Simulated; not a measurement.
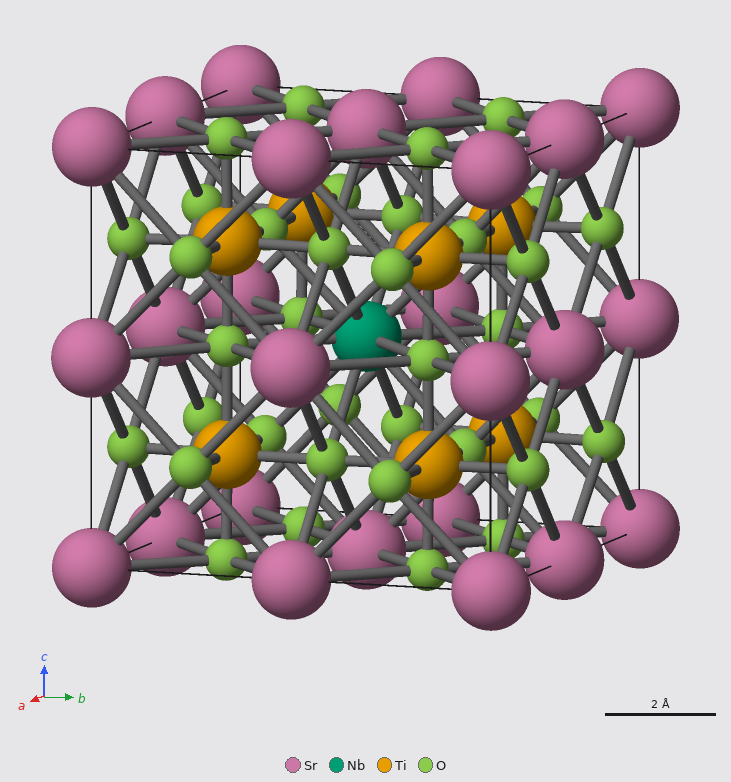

Figure 1. The starting structure (ball-and-stick view of the cell of the calculation, seen slightly off an axis).

**Sr$_{7}$NbTi$_{7}$O$_{24}$ (charge −1): geometry relaxation (part 1 of 2)**

System: Sr$_{7}$NbTi$_{7}$O$_{24}$ (defect cell, 39 atoms in the cell, total charge −1).
Method: DFT, PBEsol, PAW, plane waves.

Input file
```yaml
crystal:
  lattice:
    - [7.782821, 0.000000, 0.000000]
    - [0.000000, 7.782821, 0.000000]
    - [0.000000, 0.000000, 7.782821]
  atoms:
    - { symbol: Sr, position: [0.994743, 0.999672, 0.000369] }
    - { symbol: Sr, position: [0.995862, 0.997955, 0.499205] }
    - { symbol: Sr, position: [0.999165, 0.501132, 0.000087] }
    - { symbol: Sr, position: [0.997575, 0.497782, 0.502882] }
    - { symbol: Sr, position: [0.502334, 0.999698, 0.000867] }
    - { symbol: Sr, position: [0.500402, 0.999539, 0.500334] }
    - { symbol: Sr, position: [0.500711, 0.502876, 0.998008] }
    - { symbol: Nb, position: [0.498961, 0.502158, 0.504404] }
    - { symbol: Ti, position: [0.249581, 0.249430, 0.749703] }
    - { symbol: Ti, position: [0.249880, 0.750989, 0.248072] }
    - { symbol: Ti, position: [0.252550, 0.750297, 0.745944] }
    - { symbol: Ti, position: [0.746556, 0.246072, 0.247383] }
    - { symbol: Ti, position: [0.753339, 0.249333, 0.754729] }
    - { symbol: Ti, position: [0.748337, 0.751740, 0.251087] }
    - { symbol: Ti, position: [0.746869, 0.750944, 0.746401] }
    - { symbol: O, position: [0.250251, 0.251733, 0.999170] }
    - { symbol: O, position: [0.251604, 0.247569, 0.498797] }
    - { symbol: O, position: [0.250461, 0.752558, 0.999073] }
    - { symbol: O, position: [0.250721, 0.750079, 0.497341] }
    - { symbol: O, position: [0.756960, 0.247286, 0.998923] }
    - { symbol: O, position: [0.747219, 0.246325, 0.504902] }
    - { symbol: O, position: [0.747151, 0.747373, 0.000982] }
    - { symbol: O, position: [0.748266, 0.749276, 0.498936] }
    - { symbol: O, position: [0.998345, 0.248300, 0.252719] }
    - { symbol: O, position: [0.997804, 0.248798, 0.752316] }
    - { symbol: O, position: [0.000646, 0.748205, 0.248177] }
    - { symbol: O, position: [0.997740, 0.753195, 0.750506] }
    - { symbol: O, position: [0.499525, 0.249145, 0.252925] }
    - { symbol: O, position: [0.501015, 0.253266, 0.745540] }
    - { symbol: O, position: [0.499969, 0.749973, 0.248771] }
    - { symbol: O, position: [0.496554, 0.750192, 0.746664] }
    - { symbol: O, position: [0.252691, 0.004731, 0.246067] }
    - { symbol: O, position: [0.251664, 0.001021, 0.751930] }
    - { symbol: O, position: [0.250972, 0.500141, 0.253966] }
    - { symbol: O, position: [0.245624, 0.499247, 0.751500] }
    - { symbol: O, position: [0.750947, 0.000868, 0.251835] }
    - { symbol: O, position: [0.742035, 0.997726, 0.745233] }
    - { symbol: O, position: [0.748914, 0.498051, 0.247578] }
    - { symbol: O, position: [0.745280, 0.501560, 0.749270] }
  symmetry: { detect: false }
kpoints:
  mp_grid: { grid: [1, 1, 1], shift: [0.25, 0.25, 0.25] }
hamiltonian:
  xc: pbesol
total_charge: -1
scf:
  occupations: { method: fermi_dirac, width: 0.01 }
relax:
  f_tol: 0.03
  max_steps: 80
  escape_saddle: false
  adjacent_minimum: "off"
output:
  forces: true
  eigenvalues: true
  populations: true
  charged_corrections: { epsilon: 300 }
  write_density: true
  write_potential: true
  elf: true
  volumetric_format: npy
```

Launched with:
```bash
dft run in.yaml --threads 8 --pin off --max-ram 13300MiB --runs-dir r --events-out ev --progress --plain
```

What the program printed
```
Pseudopotentials: kind: paw
Functional definition: PBEsol
  exchange = pbesol_x
  correlation = pbesol_c
Crystal: 39 atoms, lattice volume = 471.423 Å³
Basis set: ecut = 420 eV, 9171 PW (Γ), exchange–correlation on 108×108×108 points (8 copies of the dense FFT grid, shifted against one another)
Bands: 195, of which v1, the nominal top of the filled ones, is band 156 counted from 1 (155 counted from 0)
Symmetry: 1 space group operations
k-points: 1
Non-local potential: Sr, projectors of the file, l = 0: 3, l = 1: 2, l = 2: 2
Non-local potential: Nb, projectors of the file, l = 0: 3, l = 1: 2, l = 2: 2, l = 3: 1
Non-local potential: Ti, projectors of the file, l = 0: 3, l = 1: 2, l = 2: 3, l = 3: 1
Non-local potential: O, projectors of the file, l = 0: 2, l = 1: 2, l = 2: 1
PAW form: soft (Blöchl's): semilocal exchange-correlation on the pseudo side does not see the compensation charge
PAW frozen core: Sr, regenerated for the run's functional, and the local potential with it (the file was generated under x = pbe(κ = 0.804, μ = 0.2195149727645171), c = pbe(β = 0.06672455060314922))
PAW frozen core: Nb, regenerated for the run's functional, and the local potential with it (the file was generated under x = pbe(κ = 0.804, μ = 0.2195149727645171), c = pbe(β = 0.06672455060314922))
PAW frozen core: Ti, regenerated for the run's functional, and the local potential with it (the file was generated under x = pbe(κ = 0.804, μ = 0.2195149727645171), c = pbe(β = 0.06672455060314922))
PAW frozen core: O, regenerated for the run's functional, and the local potential with it (the file was generated under x = pbe(κ = 0.804, μ = 0.2195149727645171), c = pbe(β = 0.06672455060314922))
PAW one-centre angular grid: Sr, 110 points (default); XC on 64 Gauss nodes
PAW one-centre angular grid: Nb, 590 points (default); XC on 64 Gauss nodes
PAW one-centre angular grid: Ti, 590 points (default); XC on 64 Gauss nodes
PAW one-centre angular grid: O, 110 points (default); XC on 64 Gauss nodes
Initial density: superposition of atomic densities (neutral atoms scaled as one to the charged cell's electrons: chi_scale 0, normalization atom), corrected by the library's trained network
Initial wavefunctions: pseudopotential atomic-orbital guess
Functional: x = pbesol(κ = 0.804, μ = 0.12345679012345678), c = pbesol(β = 0.046)
SCF iter   1: F=—  HF=-59756.473050 eV  |F-HF|=—  |Δ(HF+E_count)|=         —  Δρ=2.44e-2  dr2=3.71e0  ethr=1.77e-3  ⟨swp⟩=8.0  Hψ=929  notcnv=0  defer=4
preconditioner: auto → Resta (q_TF=auto, 2.547 Å⁻¹)  ε∞=6.2  [insulator: Δε(μ)=0.272 eV  Ē_g=11.481 eV  σ=0.010 eV  W_gap=1.00  n_scr=122 (ndim 8)  ℏωp=26.2 eV  f_vac=0.001  D(μ)=0.00/eV (n_scr^D=0)  ε∞_Penn≈6.2]
SCF iter   2: F=—  HF=-59755.939753 eV  |F-HF|=—  |Δ(HF+E_count)|=   5.33e-1  Δρ=2.46e-2  dr2=6.34e0  ethr=1.19e-3  ⟨swp⟩=3.0  Hψ=305  notcnv=0  defer=31
SCF iter   3: F=—  HF=-59755.898766 eV  |F-HF|=—  |Δ(HF+E_count)|=   4.10e-2  Δρ=1.06e-2  dr2=9.91e-1  ethr=1.19e-3  ⟨swp⟩=1.0  Hψ=164  notcnv=0  defer=31
SCF iter   4: F=—  HF=-59755.847098 eV  |F-HF|=—  |Δ(HF+E_count)|=   5.17e-2  Δρ=3.94e-3  dr2=1.10e-1  ethr=3.18e-4  ⟨swp⟩=1.0  Hψ=164  notcnv=0  defer=31
SCF iter   5: F=—  HF=-59755.855069 eV  |F-HF|=—  |Δ(HF+E_count)|=   7.97e-3  Δρ=1.94e-2  dr2=3.24e0  ethr=3.54e-5  ⟨swp⟩=2.0  Hψ=208  notcnv=0  defer=31  recentre
SCF iter   6: F=—  HF=-59755.834814 eV  |F-HF|=—  |Δ(HF+E_count)|=   2.03e-2  Δρ=5.32e-3  dr2=3.26e-1  ethr=3.54e-5  ⟨swp⟩=2.0  Hψ=228  notcnv=0  defer=31
SCF iter   7: F=—  HF=-59755.832418 eV  |F-HF|=—  |Δ(HF+E_count)|=   2.40e-3  Δρ=1.37e-3  dr2=2.22e-2  ethr=3.54e-5  ⟨swp⟩=1.0  Hψ=164  notcnv=0  defer=31
SCF iter   8: F=—  HF=-59755.831603 eV  |F-HF|=—  |Δ(HF+E_count)|=   8.15e-4  Δρ=4.28e-4  dr2=8.69e-4  ethr=7.12e-6  ⟨swp⟩=1.0  Hψ=164  notcnv=0  defer=31
SCF iter   9: F=—  HF=-59755.831601 eV  |F-HF|=—  |Δ(HF+E_count)|=   1.59e-6  Δρ=6.57e-4  dr2=3.08e-3  ethr=2.78e-7  ⟨swp⟩=2.0  Hψ=200  notcnv=0  defer=31
SCF iter  10: F=—  HF=-59755.831555 eV  |F-HF|=—  |Δ(HF+E_count)|=   4.66e-5  Δρ=4.42e-4  dr2=2.23e-3  ethr=2.78e-7  ⟨swp⟩=1.0  Hψ=164  notcnv=0  defer=31
SCF iter  11: F=—  HF=-59755.831536 eV  |F-HF|=—  |Δ(HF+E_count)|=   1.84e-5  Δρ=2.25e-4  dr2=5.58e-4  ethr=2.78e-7  ⟨swp⟩=1.0  Hψ=164  notcnv=0  defer=31
SCF iter  12: F=—  HF=-59755.831532 eV  |F-HF|=—  |Δ(HF+E_count)|=   4.59e-6  Δρ=5.40e-5  dr2=3.04e-5  ethr=1.79e-7  ⟨swp⟩=1.0  Hψ=164  notcnv=0  defer=31
SCF iter  13: F=-59755.831528 eV  HF=-59755.831531 eV  |F-HF|=3.68e-6  |Δ(HF+E_count)|=   3.42e-7  Δρ=2.43e-5  dr2=4.13e-6  ethr=7.21e-9  ⟨swp⟩=20.0  Hψ=1874  notcnv=0
SCF 1 converged in 13 iterations: F = -59755.831528 eV  dr2 = 4.13e-6
  greatest PAW one-centre occupation: 0.999 electrons in one spin orbital (limit 2), on the Ti atom at site 14 (counted from 0), in its partial waves of l = 0
relax step   1: F+E_penalty+E_count = -59755.83152770 eV  Δ(F+E_penalty+E_count) = +0.000e0 eV  max|allowed force component| = 2.893e0 eV/Å  Δτ_max = 0.0000 Å  (13 SCF iters, dr2 threshold 2.25e-5 eV, accepted)
Initial density: handed on by an earlier stage of this run
Initial wavefunctions: those handed on with the density
iter 1 solved again at ethr=2.52e-3 eV; its pass at ethr=3.10e-3 eV (dr2=7.85e0 eV) is discarded
SCF iter   1: F=—  HF=-59760.037547 eV  |F-HF|=—  |Δ(HF+E_count)|=         —  Δρ=2.62e-2  dr2=7.81e0  ethr=2.52e-3  ⟨swp⟩=1.0  Hψ=689  notcnv=0  defer=28
preconditioner: auto → Resta (q_TF=auto, 2.547 Å⁻¹)  ε∞=6.0  [insulator: Δε(μ)=1.356 eV  Ē_g=11.690 eV  σ=0.010 eV  W_gap=1.00  n_scr=122 (ndim 8)  ℏωp=26.2 eV  f_vac=0.002  D(μ)=0.00/eV (n_scr^D=0)  ε∞_Penn≈6.0]
SCF iter   2: F=—  HF=-59759.221407 eV  |F-HF|=—  |Δ(HF+E_count)|=   8.16e-1  Δρ=1.03e-2  dr2=1.45e0  ethr=2.50e-3  ⟨swp⟩=2.0  Hψ=187  notcnv=0  defer=28
SCF iter   3: F=—  HF=-59759.052485 eV  |F-HF|=—  |Δ(HF+E_count)|=   1.69e-1  Δρ=4.18e-3  dr2=1.51e-1  ethr=4.65e-4  ⟨swp⟩=2.0  Hψ=230  notcnv=0  defer=31
SCF iter   4: F=—  HF=-59759.045720 eV  |F-HF|=—  |Δ(HF+E_count)|=   6.77e-3  Δρ=1.88e-3  dr2=5.33e-2  ethr=4.83e-5  ⟨swp⟩=2.0  Hψ=172  notcnv=0  defer=34
relax step   2: F+E_penalty+E_count = -59759.03905472 eV  Δ(F+E_penalty+E_count) = -3.208e0 eV  max|allowed force component| = 2.733e0 eV/Å  Δτ_max = 0.1955 Å  (7 SCF iters, dr2 threshold 1.00e-4 eV, accepted)
preconditioner: auto → Resta (q_TF=auto, 2.547 Å⁻¹)  ε∞=6.0  [insulator: Δε(μ)=1.181 eV  Ē_g=11.723 eV  σ=0.010 eV  W_gap=1.00  n_scr=122 (ndim 8)  ℏωp=26.2 eV  f_vac=0.003  D(μ)=0.00/eV (n_scr^D=0)  ε∞_Penn≈6.0]
relax step   3: F+E_penalty+E_count = -59761.23865791 eV  Δ(F+E_penalty+E_count) = -2.200e0 eV  max|allowed force component| = 3.272e0 eV/Å  Δτ_max = 0.1967 Å  (6 SCF iters, dr2 threshold 1.00e-4 eV, accepted)
preconditioner: auto → Resta (q_TF=auto, 2.547 Å⁻¹)  ε∞=5.9  [insulator: Δε(μ)=1.539 eV  Ē_g=11.820 eV  σ=0.010 eV  W_gap=1.00  n_scr=122 (ndim 8)  ℏωp=26.2 eV  f_vac=0.003  D(μ)=0.00/eV (n_scr^D=0)  ε∞_Penn≈5.9]
relax step   4: F+E_penalty+E_count = -59763.12218484 eV  Δ(F+E_penalty+E_count) = -1.884e0 eV  max|allowed force component| = 3.349e0 eV/Å  Δτ_max = 0.1938 Å  (6 SCF iters, dr2 threshold 1.00e-4 eV, accepted)
preconditioner: auto → Resta (q_TF=auto, 2.547 Å⁻¹)  ε∞=5.8  [insulator: Δε(μ)=2.121 eV  Ē_g=11.973 eV  σ=0.010 eV  W_gap=1.00  n_scr=122 (ndim 8)  ℏωp=26.2 eV  f_vac=0.003  D(μ)=0.00/eV (n_scr^D=0)  ε∞_Penn≈5.8]
relax step   5: F+E_penalty+E_count = -59764.67294541 eV  Δ(F+E_penalty+E_count) = -1.551e0 eV  max|allowed force component| = 1.833e0 eV/Å  Δτ_max = 0.1981 Å  (6 SCF iters, dr2 threshold 1.00e-4 eV, accepted)
preconditioner: auto → Resta (q_TF=auto, 2.547 Å⁻¹)  ε∞=5.7  [insulator: Δε(μ)=2.203 eV  Ē_g=12.031 eV  σ=0.010 eV  W_gap=1.00  n_scr=122 (ndim 8)  ℏωp=26.2 eV  f_vac=0.006  D(μ)=0.00/eV (n_scr^D=0)  ε∞_Penn≈5.7]
relax step   6: F+E_penalty+E_count = -59765.37029780 eV  Δ(F+E_penalty+E_count) = -6.974e-1 eV  max|allowed force component| = 1.139e0 eV/Å  Δτ_max = 0.2000 Å  (6 SCF iters, dr2 threshold 1.00e-4 eV, accepted)
preconditioner: auto → Resta (q_TF=auto, 2.547 Å⁻¹)  ε∞=5.7  [insulator: Δε(μ)=2.504 eV  Ē_g=12.080 eV  σ=0.010 eV  W_gap=1.00  n_scr=122 (ndim 8)  ℏωp=26.2 eV  f_vac=0.008  D(μ)=0.00/eV (n_scr^D=0)  ε∞_Penn≈5.7]
relax step   7: F+E_penalty+E_count = -59765.97492918 eV  Δ(F+E_penalty+E_count) = -6.046e-1 eV  max|allowed force component| = 9.389e-1 eV/Å  Δτ_max = 0.1952 Å  (6 SCF iters, dr2 threshold 1.00e-4 eV, accepted)
preconditioner: auto → Resta (q_TF=auto, 2.547 Å⁻¹)  ε∞=5.7  [insulator: Δε(μ)=2.712 eV  Ē_g=12.067 eV  σ=0.010 eV  W_gap=1.00  n_scr=122 (ndim 8)  ℏωp=26.2 eV  f_vac=0.010  D(μ)=0.00/eV (n_scr^D=0)  ε∞_Penn≈5.7]
relax step   8: F+E_penalty+E_count = -59766.37510882 eV  Δ(F+E_penalty+E_count) = -4.002e-1 eV  max|allowed force component| = 3.883e-1 eV/Å  Δτ_max = 0.2000 Å  (6 SCF iters, dr2 threshold 1.00e-4 eV, accepted)
preconditioner: auto → Resta (q_TF=auto, 2.547 Å⁻¹)  ε∞=5.7  [insulator: Δε(μ)=2.733 eV  Ē_g=12.060 eV  σ=0.010 eV  W_gap=1.00  n_scr=122 (ndim 8)  ℏωp=26.2 eV  f_vac=0.012  D(μ)=0.00/eV (n_scr^D=0)  ε∞_Penn≈5.7]
relax step   9: F+E_penalty+E_count = -59766.72366475 eV  Δ(F+E_penalty+E_count) = -3.486e-1 eV  max|allowed force component| = 5.563e-1 eV/Å  Δτ_max = 0.1952 Å  (7 SCF iters, dr2 threshold 2.58e-5 eV, accepted)
preconditioner: auto → Resta (q_TF=auto, 2.547 Å⁻¹)  ε∞=5.7  [insulator: Δε(μ)=2.784 eV  Ē_g=12.045 eV  σ=0.010 eV  W_gap=1.00  n_scr=122 (ndim 8)  ℏωp=26.2 eV  f_vac=0.013  D(μ)=0.00/eV (n_scr^D=0)  ε∞_Penn≈5.7]
relax step  10: F+E_penalty+E_count = -59766.93614867 eV  Δ(F+E_penalty+E_count) = -2.125e-1 eV  max|allowed force component| = 1.705e0 eV/Å  Δτ_max = 0.1949 Å  (7 SCF iters, dr2 threshold 5.29e-5 eV, accepted)
preconditioner: auto → Resta (q_TF=auto, 2.547 Å⁻¹)  ε∞=5.7  [insulator: Δε(μ)=2.805 eV  Ē_g=12.048 eV  σ=0.010 eV  W_gap=1.00  n_scr=122 (ndim 8)  ℏωp=26.2 eV  f_vac=0.012  D(μ)=0.00/eV (n_scr^D=0)  ε∞_Penn≈5.7]
relax step  11: F+E_penalty+E_count = -59767.43891698 eV  Δ(F+E_penalty+E_count) = -5.028e-1 eV  max|allowed force component| = 4.742e-1 eV/Å  Δτ_max = 0.2000 Å  (7 SCF iters, dr2 threshold 1.00e-4 eV, accepted)
preconditioner: auto → Resta (q_TF=auto, 2.547 Å⁻¹)  ε∞=5.7  [insulator: Δε(μ)=2.858 eV  Ē_g=12.057 eV  σ=0.010 eV  W_gap=1.00  n_scr=122 (ndim 8)  ℏωp=26.2 eV  f_vac=0.012  D(μ)=0.00/eV (n_scr^D=0)  ε∞_Penn≈5.7]
relax step  12: F+E_penalty+E_count = -59767.58854189 eV  Δ(F+E_penalty+E_count) = -1.496e-1 eV  max|allowed force component| = 3.035e-1 eV/Å  Δτ_max = 0.2000 Å  (8 SCF iters, dr2 threshold 1.74e-5 eV, accepted)
preconditioner: auto → Resta (q_TF=auto, 2.547 Å⁻¹)  ε∞=5.7  [insulator: Δε(μ)=2.903 eV  Ē_g=12.056 eV  σ=0.010 eV  W_gap=1.00  n_scr=122 (ndim 8)  ℏωp=26.2 eV  f_vac=0.013  D(μ)=0.00/eV (n_scr^D=0)  ε∞_Penn≈5.7]
relax step  13: F+E_penalty+E_count = -59767.59876347 eV  Δ(F+E_penalty+E_count) = -1.022e-2 eV  max|allowed force component| = 3.157e-1 eV/Å  Δτ_max = 0.1059 Å  (8 SCF iters, dr2 threshold 7.12e-6 eV, accepted)
preconditioner: auto → Resta (q_TF=auto, 2.547 Å⁻¹)  ε∞=5.7  [insulator: Δε(μ)=2.927 eV  Ē_g=12.022 eV  σ=0.010 eV  W_gap=1.00  n_scr=122 (ndim 8)  ℏωp=26.2 eV  f_vac=0.011  D(μ)=0.00/eV (n_scr^D=0)  ε∞_Penn≈5.7]
relax step  14: F+E_penalty+E_count = -59767.63888916 eV  Δ(F+E_penalty+E_count) = -4.013e-2 eV  max|allowed force component| = 4.092e-1 eV/Å  Δτ_max = 0.2000 Å  (7 SCF iters, dr2 threshold 4.08e-5 eV, accepted)
preconditioner: auto → Resta (q_TF=auto, 2.547 Å⁻¹)  ε∞=5.7  [insulator: Δε(μ)=2.968 eV  Ē_g=12.043 eV  σ=0.010 eV  W_gap=1.00  n_scr=122 (ndim 8)  ℏωp=26.2 eV  f_vac=0.011  D(μ)=0.00/eV (n_scr^D=0)  ε∞_Penn≈5.7]
relax step  15: F+E_penalty+E_count = -59767.67495570 eV  Δ(F+E_penalty+E_count) = -3.607e-2 eV  max|allowed force component| = 2.047e-1 eV/Å  Δτ_max = 0.0564 Å  (6 SCF iters, dr2 threshold 1.00e-4 eV, accepted)
preconditioner: auto → Resta (q_TF=auto, 2.547 Å⁻¹)  ε∞=5.7  [insulator: Δε(μ)=2.963 eV  Ē_g=12.021 eV  σ=0.010 eV  W_gap=1.00  n_scr=122 (ndim 8)  ℏωp=26.2 eV  f_vac=0.010  D(μ)=0.00/eV (n_scr^D=0)  ε∞_Penn≈5.7]
relax step  16: F+E_penalty+E_count = -59767.73649220 eV  Δ(F+E_penalty+E_count) = -6.154e-2 eV  max|allowed force component| = 2.787e-1 eV/Å  Δτ_max = 0.2000 Å  (6 SCF iters, dr2 threshold 1.05e-5 eV, accepted)
preconditioner: auto → Resta (q_TF=auto, 2.547 Å⁻¹)  ε∞=5.8  [insulator: Δε(μ)=2.986 eV  Ē_g=11.997 eV  σ=0.010 eV  W_gap=1.00  n_scr=122 (ndim 8)  ℏωp=26.2 eV  f_vac=0.010  D(μ)=0.00/eV (n_scr^D=0)  ε∞_Penn≈5.8]
relax step  17: F+E_penalty+E_count = -59767.76387828 eV  Δ(F+E_penalty+E_count) = -2.739e-2 eV  max|allowed force component| = 2.288e-1 eV/Å  Δτ_max = 0.0546 Å  (6 SCF iters, dr2 threshold 1.94e-5 eV, accepted)
preconditioner: auto → Resta (q_TF=auto, 2.547 Å⁻¹)  ε∞=5.7  [insulator: Δε(μ)=2.965 eV  Ē_g=12.006 eV  σ=0.010 eV  W_gap=1.00  n_scr=122 (ndim 8)  ℏωp=26.2 eV  f_vac=0.010  D(μ)=0.00/eV (n_scr^D=0)  ε∞_Penn≈5.7]
relax step  18: F+E_penalty+E_count = -59767.77750946 eV  Δ(F+E_penalty+E_count) = -1.363e-2 eV  max|allowed force component| = 3.282e-1 eV/Å  Δτ_max = 0.1245 Å  (6 SCF iters, dr2 threshold 3.53e-5 eV, accepted)
preconditioner: auto → Resta (q_TF=auto, 2.547 Å⁻¹)  ε∞=5.8  [insulator: Δε(μ)=2.981 eV  Ē_g=11.997 eV  σ=0.010 eV  W_gap=1.00  n_scr=122 (ndim 8)  ℏωp=26.2 eV  f_vac=0.010  D(μ)=0.00/eV (n_scr^D=0)  ε∞_Penn≈5.8]
relax step  19: F+E_penalty+E_count = -59767.79743865 eV  Δ(F+E_penalty+E_count) = -1.993e-2 eV  max|allowed force component| = 2.417e-1 eV/Å  Δτ_max = 0.0384 Å  (6 SCF iters, dr2 threshold 7.26e-5 eV, accepted)
preconditioner: auto → Resta (q_TF=auto, 2.547 Å⁻¹)  ε∞=5.8  [insulator: Δε(μ)=2.968 eV  Ē_g=11.997 eV  σ=0.010 eV  W_gap=1.00  n_scr=122 (ndim 8)  ℏωp=26.2 eV  f_vac=0.010  D(μ)=0.00/eV (n_scr^D=0)  ε∞_Penn≈5.8]
  greatest PAW one-centre occupation: 0.999 electrons in one spin orbital (limit 2), on the Ti atom at site 13 (counted from 0), in its partial waves of l = 0
relax step  20: F+E_penalty+E_count = -59767.80709308 eV  Δ(F+E_penalty+E_count) = -9.654e-3 eV  max|allowed force component| = 4.972e-2 eV/Å  Δτ_max = 0.0310 Å  (6 SCF iters, dr2 threshold 3.17e-5 eV, accepted)
```

The PBEsol relaxation behind this (39 atoms in its input) took 39 s (wall time) on 8 threads of Intel Xeon 6975P-C. The host was shared with other jobs. The program was a development build.
